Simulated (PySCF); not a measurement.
Run report: GaH$_{3}$Cl$_{2}$O, geometry relaxation

The run: geometry relaxation of GaH$_{3}$Cl$_{2}$O. Method and program: RKS PBE0-D4/def2-TZVP, density fitting (PySCF 2.14.0).

The geometry is a transition state displaced along its imaginary mode. The reaction was set up to form Ga1–O6 and H2–H5 and to break Ga1–H2 and H5–O6 (atoms counted from 1 in the order of the input); sticks are drawn by distance alone.

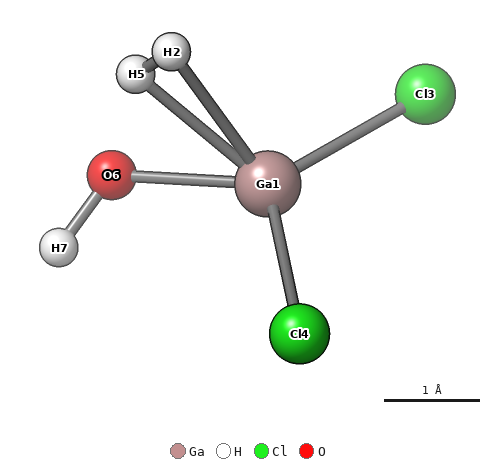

Figure 1. The structure as given in the input (ball-and-stick view, seen at a tilt; atoms are numbered from 1 in the order of the input). Sticks mark near contacts. Bond lengths as drawn: Cl–Ga 2.13 to 2.15 Å, Ga–H 1.87 to 1.95 Å, Ga–O 1.83 Å, H–H 0.62 Å and H–O 0.96 Å.

**Input**
```python
import json, numpy as np
from pyscf import gto, scf, dft, mp, cc
EV, BOHR = 27.211386245988, 0.529177210903
mol = gto.M(atom="""
Ga 0.014773 -0.617965 -0.161585
H 0.931448 1.027766 -0.653042
Cl -0.627043 -1.571079 -1.976889
Cl 1.241439 -1.666037 1.221787
H 0.423297 1.196927 -0.333038
O -0.990089 0.777456 0.473583
H -0.993824 0.852733 1.429084
""", basis="def2-tzvp", charge=0, spin=0, max_memory=8670, verbose=0)
def mean_field(mol, dm=None):
    mf = dft.RKS(mol, xc="pbe0").density_fit()
    mf.conv_tol = 1e-9; mf.grids.level = 4
    mf.kernel(dm0=dm)
    if not mf.converged: mf = mf.newton().run(mf.mo_coeff, mf.mo_occ)
    assert mf.converged
    return mf
def d4(mol):
    from pyscf.dispersion.dftd4 import DFTD4Dispersion
    real = gto.M(atom=[(mol.atom_pure_symbol(i), mol.atom_coord(i)) for i in range(7)], unit='B', charge=mol.charge, spin=None, basis='def2-svp', verbose=0)
    r = DFTD4Dispersion(real, xc="pbe0", atm=True).get_dispersion(grad=True); return r["energy"], r["gradient"]
def energy_and_gradient(mol, dm=None):
    mf = mean_field(mol, dm); e, g = d4(mol)
    return mf, (mf.e_tot + e) * EV, (mf.nuc_grad_method().kernel()[:7] + g) * EV / BOHR
out = {}
# rational-function steps on a BFGS-updated Hessian; the first Hessian (eV/A^2) comes from GFN2-xTB
H = np.load("h0.npy"); x = mol.atom_coords(unit="A").ravel(); dm = old = None; trust = 0.2; steps = []
for it in range(90):
    mol.set_geom_(x.reshape(-1, 3), unit="A"); mf, e, g = energy_and_gradient(mol, dm); g = g.ravel(); dm = mf.make_rdm1()
    print(f"relax step {it + 1}: E = {e:.6f} eV, largest force component {abs(g).max():.4f} eV/A", flush=True); steps.append([e, x.reshape(-1, 3).tolist(), (-g).reshape(-1, 3).tolist()])
    if abs(g).max() < 0.008: out['converged'] = True; break
    if old is not None:
        s, z = x - old[0], g - old[1]
        if s @ z > 1e-8: H = H + np.outer(z, z) / (s @ z) - np.outer(H @ s, H @ s) / (s @ H @ s)
        trust = max(0.03, trust / 2) if e > old[2] + 1e-4 else min(0.35, trust * 1.3)
    w, V = np.linalg.eigh(H); w = np.maximum(abs(w), 0.08); f = V.T @ g; M = np.diag(np.append(w, 0.0)); M[-1, :-1] = M[:-1, -1] = f
    dx = V @ (-f / (w - np.linalg.eigvalsh(M)[0])); big = np.linalg.norm(dx.reshape(-1, 3), axis=1).max(); dx *= min(1, trust / big)
    old = (x, g, e); x = x + dx
out.update(energy=e, forces=steps[-1][2], positions=steps[-1][1], steps=steps)
out['s2'] = mf.spin_square()[0]; out['nelec'] = mol.nelec
print(f"Total energy {out['energy']:.6f} eV, <S^2> {out['s2']:.4f}")
json.dump(out, open("out.json", "w"), default=float)
```

Hardware: 4 threads of Arm Neoverse N1, 77 GiB of memory available, shared host.

Run as:
```bash
OMP_NUM_THREADS=4 python run.py
```

**The program's output**
```
relax step 1: E = -79505.825118 eV, largest force component 7.0434 eV/A
relax step 2: E = -79506.665988 eV, largest force component 2.1631 eV/A
relax step 3: E = -79506.808641 eV, largest force component 1.0746 eV/A
relax step 4: E = -79506.912852 eV, largest force component 0.6553 eV/A
relax step 5: E = -79506.755195 eV, largest force component 3.2758 eV/A
relax step 6: E = -79506.926756 eV, largest force component 0.9137 eV/A
relax step 7: E = -79506.912324 eV, largest force component 0.9528 eV/A
relax step 8: E = -79506.960071 eV, largest force component 0.2658 eV/A
relax step 9: E = -79506.971526 eV, largest force component 0.1429 eV/A
relax step 10: E = -79506.971963 eV, largest force component 0.3044 eV/A
relax step 11: E = -79506.978780 eV, largest force component 0.0557 eV/A
relax step 12: E = -79506.979630 eV, largest force component 0.0503 eV/A
relax step 13: E = -79506.980154 eV, largest force component 0.0409 eV/A
relax step 14: E = -79506.980656 eV, largest force component 0.0513 eV/A
relax step 15: E = -79506.981047 eV, largest force component 0.0475 eV/A
relax step 16: E = -79506.981972 eV, largest force component 0.0342 eV/A
relax step 17: E = -79506.982418 eV, largest force component 0.0304 eV/A
relax step 18: E = -79506.982676 eV, largest force component 0.0305 eV/A
relax step 19: E = -79506.983088 eV, largest force component 0.0208 eV/A
relax step 20: E = -79506.983695 eV, largest force component 0.0257 eV/A
relax step 21: E = -79506.983990 eV, largest force component 0.0264 eV/A
relax step 22: E = -79506.984052 eV, largest force component 0.0080 eV/A
```

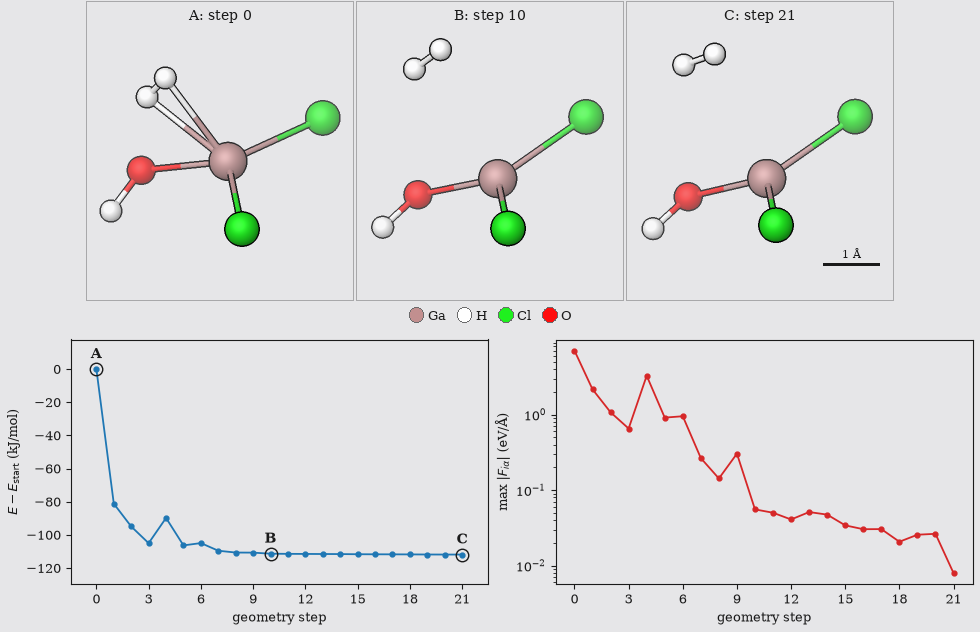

Figure 2. Frames of the relaxation (ball-and-stick view, seen at a tilt) above the curves, on which the letters mark them (the first geometry is step 0 here and step 1 in the log).

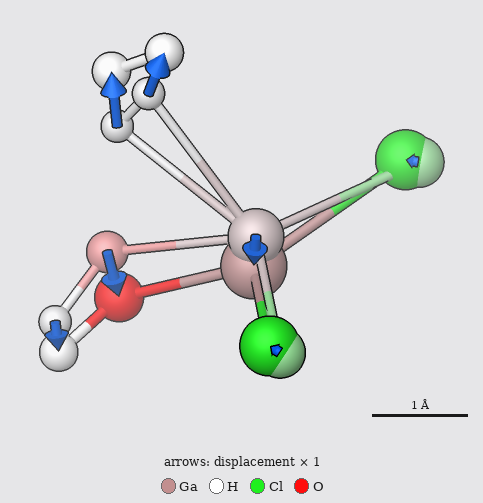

Figure 3. Start (faint) and end (solid) with the displacements as blue arrows, at true length (ball-and-stick view, seen at a tilt). The two geometries are laid on each other by the best rigid fit. The energy falls by 111.8 kJ/mol in 21 geometry steps. The largest force component goes from 7 to 0.008 eV/Å. H5 moves most after the best rigid fit: 0.65 Å. Largest moves by element: H 0.65 Å, O 0.57 Å, Ga 0.38 Å, Cl 0.14 Å. Among the contacts that change: Ga1–H5 1.868 → 2.609 Å, Ga1–H2 1.947 → 2.658 Å, H2–H5 0.624 → 0.750 Å, Ga1–O6 1.833 → 1.768 Å. Among the angles that change: Cl4–Ga1–O6 117.8° → 120.5°. (Atoms are counted from 1 in the order of the input.)

```
Total energy -79506.984052 eV, <S^2> 0.0000
```

**Trajectory as extended XYZ (Å, eV, eV/Å), 22 frames, from step=1 to step=22**
```
7
Properties=species:S:1:pos:R:3:forces:R:3 step=1 energy=-79505.82512
Ga    0.0148   -0.6180   -0.1616   -1.2046  -0.3969   0.2523
H     0.9314    1.0278   -0.6530    7.0434  -1.8013  -4.4971
Cl   -0.6270   -1.5711   -1.9769    0.2990   0.3348   0.3730
Cl    1.2414   -1.6660    1.2218    0.1315   0.0665  -0.0804
H     0.4233    1.1969   -0.3330   -5.4443   2.6280   3.4459
O    -0.9901    0.7775    0.4736   -0.6695  -0.7352   0.3620
H    -0.9938    0.8527    1.4291   -0.1554  -0.0974   0.1439
7
Properties=species:S:1:pos:R:3:forces:R:3 step=2 energy=-79506.66599
Ga   -0.1602   -0.6561   -0.0725    0.3989  -0.9556  -0.1800
H     1.0797    1.0583   -0.7539    2.1631  -0.5804  -1.3704
Cl   -0.5885   -1.5250   -1.9494    0.0118   0.0087  -0.0766
Cl    1.2508   -1.6318    1.2093   -0.1364   0.1335  -0.0959
H     0.5141    1.2626   -0.3913   -1.4184   0.9549   0.8913
O    -1.1149    0.6970    0.4996   -0.7548   0.3277   1.2928
H    -0.9810    0.7940    1.4578   -0.2641   0.1095  -0.4605
7
Properties=species:S:1:pos:R:3:forces:R:3 step=3 energy=-79506.80864
Ga   -0.1660   -0.7253   -0.0581   -0.7612   1.0746   0.4667
H     1.2422    1.0498   -0.8065    0.0415   0.0070  -0.0580
Cl   -0.6041   -1.5166   -1.9692    0.0068   0.0532   0.0466
Cl    1.2343   -1.6585    1.2119    0.1781  -0.1698   0.1498
H     0.6287    1.2969   -0.4313    0.2560   0.0886  -0.1521
O    -1.1077    0.7148    0.5607    0.1874  -0.8822  -1.0539
H    -1.2268    0.8347    1.4942    0.0905  -0.1721   0.6005
7
Properties=species:S:1:pos:R:3:forces:R:3 step=4 energy=-79506.91285
Ga   -0.1971   -0.7150   -0.0131   -0.1032  -0.1267  -0.4334
H     1.3011    1.1067   -0.8244   -0.1659   0.0704   0.0968
Cl   -0.5268   -1.4879   -1.9800    0.0808   0.1470   0.3639
Cl    1.1922   -1.6579    1.2770    0.0631  -0.0560   0.0713
H     0.6792    1.3603   -0.4629    0.3581  -0.0009  -0.2112
O    -1.2020    0.6333    0.5332   -0.2607  -0.0922  -0.5418
H    -1.2488    0.7524    1.4727    0.0289   0.0580   0.6553
7
Properties=species:S:1:pos:R:3:forces:R:3 step=5 energy=-79506.75520
Ga   -0.2529   -0.7373    0.0164    0.2465  -0.1714   0.3738
H     1.2899    1.1522   -0.9383   -0.2434   0.1130   0.1885
Cl   -0.5658   -1.5559   -1.8681   -0.0439  -0.3077  -0.6481
Cl    1.2131   -1.6071    1.3257   -0.2560   0.2412  -0.1855
H     0.6913    1.4319   -0.5574    0.3321  -0.0861  -0.2400
O    -1.3634    0.5414    0.5368    1.3510   0.6069   3.2758
H    -1.0076    0.7631    1.4934   -1.3871  -0.3963  -2.7652
7
Properties=species:S:1:pos:R:3:forces:R:3 step=6 energy=-79506.92676
Ga   -0.2352   -0.7258    0.0059    0.5095  -0.2001   0.6349
H     1.3312    1.1490   -0.9289   -0.1778   0.0665   0.1242
Cl   -0.5813   -1.5576   -1.8577   -0.0843  -0.3318  -0.7768
Cl    1.2308   -1.5995    1.3093   -0.2169   0.1751  -0.1661
H     0.7278    1.4228   -0.5572    0.2644  -0.0413  -0.1802
O    -1.2895    0.5718    0.5418   -0.1578   0.2913   0.9137
H    -1.1789    0.7275    1.4956   -0.1371   0.0403  -0.5492
7
Properties=species:S:1:pos:R:3:forces:R:3 step=7 energy=-79506.91232
Ga   -0.2250   -0.7377    0.0173   -0.2949  -0.0790  -0.9528
H     1.2695    1.1514   -0.9175   -0.1417   0.0560   0.0920
Cl   -0.4081   -1.5311   -2.0028    0.0358   0.3784   0.9222
Cl    1.1308   -1.6364    1.3608    0.1723  -0.1216   0.1449
H     0.6524    1.4113   -0.5595    0.2653  -0.0148  -0.1517
O    -1.2678    0.5869    0.5855   -0.0161  -0.2456  -0.1443
H    -1.1478    0.7442    1.5248   -0.0193   0.0263   0.0913
7
Properties=species:S:1:pos:R:3:forces:R:3 step=8 energy=-79506.96007
Ga   -0.2267   -0.7378    0.0156   -0.0688  -0.1036  -0.2658
H     1.3065    1.1612   -0.9352   -0.1192   0.0344   0.0837
Cl   -0.4994   -1.5449   -1.9364    0.0367   0.1291   0.2618
Cl    1.1980   -1.6083    1.3287    0.0254  -0.0007   0.0090
H     0.6990    1.4271   -0.5693    0.2018  -0.0104  -0.1289
O    -1.2894    0.5593    0.5844   -0.0603  -0.0559   0.1124
H    -1.1814    0.7312    1.5253   -0.0144   0.0073  -0.0718
7
Properties=species:S:1:pos:R:3:forces:R:3 step=9 energy=-79506.97153
Ga   -0.2327   -0.7419    0.0072    0.0561   0.0016   0.1155
H     1.3541    1.1977   -0.9077   -0.0511  -0.0150   0.0431
Cl   -0.4623   -1.5003   -1.9452   -0.0055  -0.0304  -0.0942
Cl    1.2423   -1.5777    1.3029   -0.0990   0.0692  -0.0636
H     0.7436    1.4556   -0.5496    0.0891   0.0361  -0.0612
O    -1.3606    0.4976    0.5825    0.0367  -0.0901   0.1429
H    -1.2608    0.6629    1.5258   -0.0270   0.0293  -0.0832
7
Properties=species:S:1:pos:R:3:forces:R:3 step=10 energy=-79506.97196
Ga   -0.2567   -0.7469   -0.0056    0.0606  -0.0907  -0.0388
H     1.4227    1.2027   -0.8893   -0.0537  -0.0129   0.0437
Cl   -0.4656   -1.4221   -1.9838   -0.0046  -0.0733  -0.2022
Cl    1.1529   -1.6263    1.3012    0.1644  -0.0904   0.1174
H     0.8150    1.4773   -0.5408    0.0755   0.0277  -0.0460
O    -1.3715    0.4705    0.5931   -0.2307   0.2707   0.3044
H    -1.2726    0.6479    1.5355   -0.0118  -0.0303  -0.1786
7
Properties=species:S:1:pos:R:3:forces:R:3 step=11 energy=-79506.97878
Ga   -0.2500   -0.7488   -0.0233   -0.0525   0.0129   0.0108
H     1.4274    1.2522   -0.8539   -0.0076  -0.0451   0.0149
Cl   -0.4095   -1.3880   -2.0316    0.0051   0.0130   0.0301
Cl    1.2003   -1.6080    1.2710    0.0176   0.0014  -0.0047
H     0.8137    1.5121   -0.5093    0.0094   0.0551  -0.0082
O    -1.4292    0.4115    0.6053    0.0072  -0.0090   0.0124
H    -1.3338    0.5797    1.5475    0.0201  -0.0276  -0.0557
7
Properties=species:S:1:pos:R:3:forces:R:3 step=12 energy=-79506.97963
Ga   -0.2660   -0.7502   -0.0223    0.0327  -0.0302  -0.0210
H     1.4498    1.2491   -0.8447   -0.0166  -0.0411   0.0184
Cl   -0.4169   -1.3884   -2.0311    0.0030   0.0039   0.0229
Cl    1.1959   -1.5976    1.2704   -0.0214   0.0139  -0.0213
H     0.8373    1.5175   -0.5047    0.0136   0.0503  -0.0125
O    -1.4440    0.4134    0.5958   -0.0154  -0.0055  -0.0042
H    -1.3453    0.5776    1.5371    0.0033   0.0094   0.0171
7
Properties=species:S:1:pos:R:3:forces:R:3 step=13 energy=-79506.98015
Ga   -0.2736   -0.7507   -0.0294   -0.0266   0.0164  -0.0035
H     1.4724    1.2602   -0.8261   -0.0368  -0.0320   0.0279
Cl   -0.4061   -1.3811   -2.0401    0.0026  -0.0019  -0.0080
Cl    1.1850   -1.5925    1.2672    0.0015   0.0043   0.0021
H     0.8589    1.5369   -0.4935    0.0269   0.0367  -0.0210
O    -1.4693    0.3998    0.5848    0.0352  -0.0409  -0.0367
H    -1.3701    0.5651    1.5256   -0.0034   0.0181   0.0384
7
Properties=species:S:1:pos:R:3:forces:R:3 step=14 energy=-79506.98066
Ga   -0.2882   -0.7534   -0.0375    0.0354  -0.0119   0.0214
H     1.4917    1.2657   -0.8132   -0.0513  -0.0217   0.0338
Cl   -0.4069   -1.3748   -2.0508   -0.0030  -0.0043  -0.0189
Cl    1.1771   -1.5867    1.2592   -0.0114   0.0062  -0.0097
H     0.8808    1.5563   -0.4870    0.0370   0.0231  -0.0279
O    -1.4874    0.3875    0.5803   -0.0096   0.0159   0.0150
H    -1.3867    0.5641    1.5197    0.0024  -0.0066  -0.0143
7
Properties=species:S:1:pos:R:3:forces:R:3 step=15 energy=-79506.98105
Ga   -0.2918   -0.7536   -0.0430    0.0132  -0.0020   0.0000
H     1.4935    1.2676   -0.8047   -0.0475  -0.0190   0.0315
Cl   -0.4091   -1.3674   -2.0590    0.0004  -0.0037  -0.0124
Cl    1.1675   -1.5897    1.2557    0.0113  -0.0065   0.0042
H     0.8854    1.5677   -0.4824    0.0337   0.0177  -0.0265
O    -1.4916    0.3859    0.5759   -0.0115   0.0195   0.0054
H    -1.3875    0.5645    1.5144   -0.0001  -0.0053  -0.0026
7
Properties=species:S:1:pos:R:3:forces:R:3 step=16 energy=-79506.98197
Ga   -0.2940   -0.7519   -0.0565   -0.0266   0.0342   0.0234
H     1.4706    1.2741   -0.7918   -0.0201  -0.0177   0.0172
Cl   -0.4156   -1.3658   -2.0714    0.0012  -0.0042  -0.0238
Cl    1.1709   -1.5828    1.2379    0.0238  -0.0110   0.0114
H     0.8727    1.6006   -0.4778    0.0107   0.0098  -0.0174
O    -1.4982    0.3821    0.5681    0.0113  -0.0027  -0.0240
H    -1.3836    0.5695    1.5034   -0.0010  -0.0079   0.0126
7
Properties=species:S:1:pos:R:3:forces:R:3 step=17 energy=-79506.98242
Ga   -0.2948   -0.7486   -0.0623   -0.0211   0.0304  -0.0076
H     1.4451    1.2723   -0.7875   -0.0100  -0.0110   0.0127
Cl   -0.4221   -1.3618   -2.0792    0.0018   0.0042   0.0090
Cl    1.1793   -1.5775    1.2236    0.0148  -0.0072   0.0071
H     0.8551    1.6172   -0.4783    0.0065   0.0007  -0.0166
O    -1.4980    0.3846    0.5658    0.0135  -0.0083  -0.0150
H    -1.3767    0.5751    1.4996   -0.0062  -0.0083   0.0100
7
Properties=species:S:1:pos:R:3:forces:R:3 step=18 energy=-79506.98268
Ga   -0.2933   -0.7433   -0.0650   -0.0062   0.0262   0.0055
H     1.4228    1.2702   -0.7915    0.0099  -0.0161   0.0025
Cl   -0.4286   -1.3588   -2.0806   -0.0009   0.0052   0.0062
Cl    1.1935   -1.5688    1.2106   -0.0005   0.0009  -0.0017
H     0.8381    1.6240   -0.4835   -0.0100   0.0056  -0.0084
O    -1.4964    0.3858    0.5711    0.0109  -0.0180  -0.0305
H    -1.3722    0.5726    1.5050   -0.0040  -0.0035   0.0264
7
Properties=species:S:1:pos:R:3:forces:R:3 step=19 energy=-79506.98309
Ga   -0.2915   -0.7343   -0.0661    0.0113   0.0173   0.0027
H     1.3996    1.2615   -0.7957    0.0094  -0.0082   0.0031
Cl   -0.4320   -1.3455   -2.0834   -0.0023   0.0062   0.0139
Cl    1.2105   -1.5550    1.1971   -0.0186   0.0093  -0.0111
H     0.8208    1.6292   -0.4920   -0.0067  -0.0011  -0.0096
O    -1.5000    0.3837    0.5790    0.0116  -0.0208  -0.0141
H    -1.3762    0.5634    1.5146   -0.0056  -0.0027   0.0153
7
Properties=species:S:1:pos:R:3:forces:R:3 step=20 energy=-79506.98370
Ga   -0.2853   -0.7190   -0.0648    0.0198   0.0072   0.0025
H     1.3767    1.2431   -0.8036    0.0097  -0.0020   0.0032
Cl   -0.4283   -1.3195   -2.0855   -0.0045   0.0049   0.0126
Cl    1.2305   -1.5365    1.1854   -0.0257   0.0127  -0.0137
H     0.8038    1.6260   -0.5070   -0.0054  -0.0033  -0.0071
O    -1.5051    0.3776    0.5954    0.0108  -0.0187   0.0096
H    -1.3877    0.5389    1.5356   -0.0056  -0.0010  -0.0069
7
Properties=species:S:1:pos:R:3:forces:R:3 step=21 energy=-79506.98399
Ga   -0.2817   -0.7091   -0.0637    0.0083   0.0052   0.0023
H     1.3759    1.2269   -0.8049   -0.0059   0.0095   0.0115
Cl   -0.4217   -1.2970   -2.0880   -0.0037   0.0005   0.0033
Cl    1.2351   -1.5265    1.1840   -0.0117   0.0053  -0.0061
H     0.8047    1.6190   -0.5155    0.0084  -0.0108  -0.0111
O    -1.5124    0.3697    0.6051    0.0067  -0.0087   0.0264
H    -1.4035    0.5168    1.5490   -0.0029  -0.0016  -0.0264
7
Properties=species:S:1:pos:R:3:forces:R:3 step=22 energy=-79506.98405
Ga   -0.2833   -0.7090   -0.0655   -0.0029   0.0057   0.0005
H     1.3845    1.2260   -0.7997    0.0047  -0.0011   0.0059
Cl   -0.4210   -1.2896   -2.0922   -0.0021   0.0014   0.0044
Cl    1.2306   -1.5291    1.1827   -0.0024   0.0010  -0.0018
H     0.8122    1.6166   -0.5118   -0.0048   0.0004  -0.0041
O    -1.5177    0.3638    0.6061    0.0048  -0.0080   0.0012
H    -1.4110    0.5085    1.5501    0.0019   0.0001  -0.0063
```

**Key numbers**

- outcome: converged
- total energy: −79506.9841 eV
- largest force (length of the vector) at the end: 0.009 eV/Å
- wall time: 6.4 min (CPU time 22 min)
- peak memory: 1.6 GiB
